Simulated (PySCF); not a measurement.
# Frequency calculation of HfHCl

HfHCl, computed with RKS-based PBE0, Hf def2-TZVP with ECP60, H def2-TZVP, Cl def2-TZVP; non-relativistic Hamiltonian with a scalar-relativistic core potential; density fitting (PySCF 2.14.0).

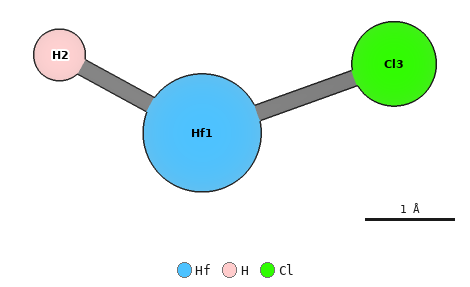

**Figure 1.** The input geometry (ball-and-stick view, seen on its broad side; atoms are numbered from 1 in the order of the input). Sticks mark near contacts.

The input
```python
from pyscf import gto, scf, dft
mol = gto.M(atom='''
Hf    -0.325492     0.000000    -0.180454
H     -2.033276     0.000000     0.487973
Cl     1.728633     0.000000     0.875251''',
    basis={'Hf': 'def2-TZVP', 'H': 'def2-TZVP', 'Cl': 'def2-TZVP'},
    ecp={'Hf': 'def2-TZVP'},
    charge=0, spin=0)
mf = dft.RKS(mol, xc='PBE0')
mf.grids.atom_grid = (75, 302)
aux = {'Hf': 'def2-universal-JKFIT', 'H': 'def2-universal-JKFIT', 'Cl': 'def2-universal-JKFIT'}
mf = mf.density_fit(auxbasis=aux)
mf.conv_tol = 1e-09
mf.diis_space = 10
mf.max_cycle = 60
mf.verbose = 4
mf.kernel()
```

The script is an equivalent of the set-up of the self-consistent field. The run itself was carried out by a driver, which started from the orbitals of the step before it where there was one and computed the further properties.

Machine: 2 threads of Arm Neoverse V2, 24 GiB of memory available, shared host.

Launch command:
```bash
OMP_NUM_THREADS=2 python axn.py task.json out
```

Log
```
init E= -508.627631140856
  HOMO = -0.200252314759936  LUMO = -0.0958294853368958  gap/eV = 2.84149
cycle= 1 E= -508.627631140858  delta_E= -2.16e-12  |g|= 5.28e-06  |ddm|= 1.19e-05
  HOMO = -0.200253050901537  LUMO = -0.0958304753090606  gap/eV = 2.84148
Extra cycle  E= -508.627631140854  delta_E= 4.21e-12  |g|= 7.56e-06  |ddm|= 1.35e-05
converged SCF energy = -508.627631140854
```

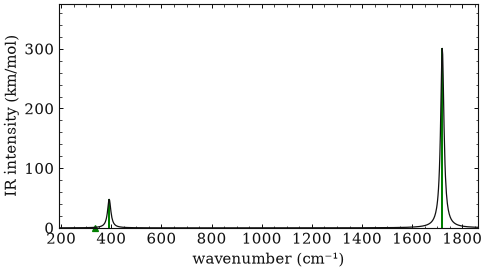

**Figure 2.** Harmonic infrared spectrum, unscaled: sticks (degenerate modes added up, dark ones marked on the axis) with a Lorentzian envelope of 16 cm⁻¹ full width, scaled to the tallest stick. 3 modes from 333 to 1720 cm⁻¹, none imaginary. The strongest line is at 1720 cm⁻¹ (301 km/mol). All modes, in cm⁻¹ (km/mol): 333 (0.0), 391 (48), 1720 (301).

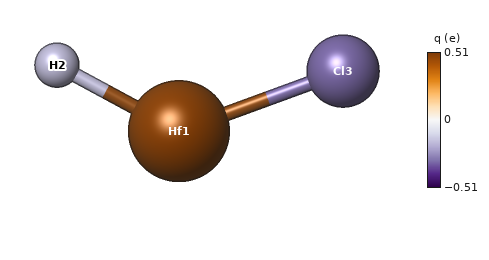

**Figure 3.** Mulliken charges, as the colour of each atom (ball-and-stick view, seen on its broad side; atoms are numbered from 1 in the order of the input). By element: Hf +0.48, H −0.16 and Cl −0.32 e.

Summary

```tsv
quantity	value
outcome	converged
total energy	−508.627631 hartree
HOMO	−5.45 eV
LUMO	−2.61 eV
zero-point energy	0.005569 hartree
dipole moment	1.35 D
wavenumbers, lowest and highest	333 and 1720 cm⁻¹
wall time	29 s (CPU time 54 s)
peak memory	0.78 GiB
```
